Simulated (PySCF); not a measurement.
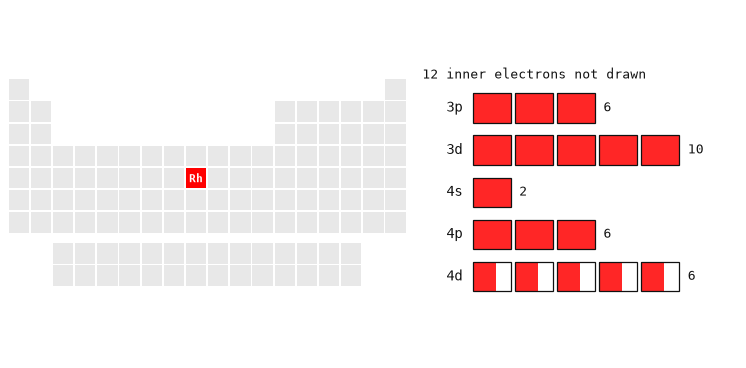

*Left, the place of rhodium in the periodic table; right, the outer shells of the nominal configuration: a box for each of the 2l + 1 orbitals, shaded by the share of the shell that is filled, with the electron count at the right.*

Atomic calculation, with input and output: Rh³⁺

Rh³⁺, configuration 1s2 2s2 2p6 3s2 3p6 3d10 4s2 4p6 4d6, multiplicity 5. Computed at this level: unrestricted MN15, def2-QZVPPD with ECP28, scalar-relativistic core potential (PySCF).

**Input**
```python
from pyscf import gto, scf, dft, mp, cc
mol = gto.M(atom="Rh 0 0 0", charge=3, spin=4, symmetry="D2h",
            basis="def2-QZVPPD",
            ecp="def2-QZVPPD")
mf = dft.UKS(mol, xc="MN15")
mf.irrep_nelec = {'Ag': (3, 1), 'B1g': (1, 1), 'B2g': (1, 0), 'B3g': (1, 0), 'B1u': (1, 1), 'B2u': (1, 1), 'B3u': (1, 1)}
mf.kernel()
```

The script is an equivalent of what the driver set up; the driver started from orbitals of its own, so the log can be shorter than this script's would be, and it computed the properties (radii, ⟨L²⟩, response) afterwards. It held the occupations shell by shell, which the script's counts by irreducible representation don't always enforce.

**Log (extracts)**
```
damping factor = 0
level_shift factor = 0
DIIS = <class 'pyscf.scf.diis.CDIIS'>
diis_start_cycle = 1
diis_space = 10
diis_damp = 0
SCF conv_tol = 1e-09
SCF conv_tol_grad = None
number electrons alpha = 9  beta = 5
XC functionals = MN15
    H. S. Yu, X. He, S. L. Li, and D. G. Truhlar.,  Chem. Sci. 7, 5032-5051 (2016)
    H. S. Yu, X. He, S. L. Li, and D. G. Truhlar.,  Chem. Sci. 7, 5032-5051 (2016)
cycle= 1 E= -108.15568378284  delta_E= -0.00806  |g|= 0.0663  |ddm|= 0.134
cycle= 2 E= -108.15636233641  delta_E= -0.000679  |g|= 0.0351  |ddm|= 0.0551
cycle= 3 E= -108.156624547381  delta_E= -0.000262  |g|= 0.00138  |ddm|= 0.019
cycle= 4 E= -108.156625244302  delta_E= -6.97e-07  |g|= 0.00021  |ddm|= 0.00115
cycle= 5 E= -108.156625293003  delta_E= -4.87e-08  |g|= 2.74e-05  |ddm|= 0.00042
cycle= 6 E= -108.156625294387  delta_E= -1.38e-09  |g|= 3.05e-06  |ddm|= 8.66e-05
cycle= 7 E= -108.156625294403  delta_E= -1.58e-11  |g|= 3.03e-07  |ddm|= 9.28e-06
converged SCF energy = -108.156625294403  <S^2> = 6.0011945  2S+1 = 5.0004778
```

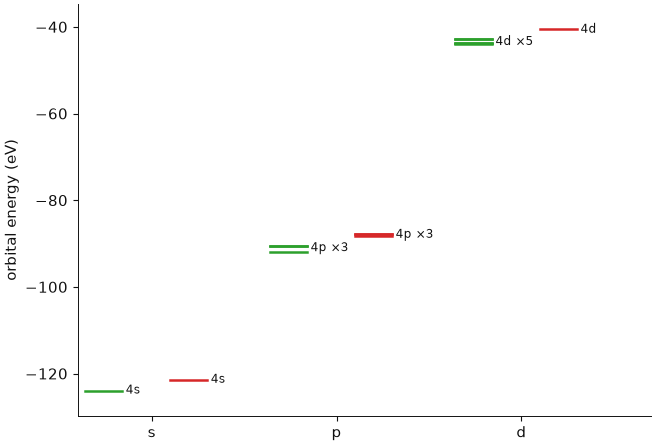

*Orbital energies of the mean field, from the top down to −123.9 eV, by angular momentum, α spin at the left of each column and β at the right; ×n counts the orbitals under one label.*

The highest filled orbital is 4d β at −40.5 eV, the lowest empty one d β at −35.3 eV.

**Summary**

- outcome: converged
- total energy (valence electrons, under a core potential): −108.156625 hartree
- ⟨S²⟩: 6.001
- ⟨L²⟩: 6.01
- SCF iterations: 7
- hardware: 1 CPU thread, shared host
- CPU time: 4.9 s (integrals apart)
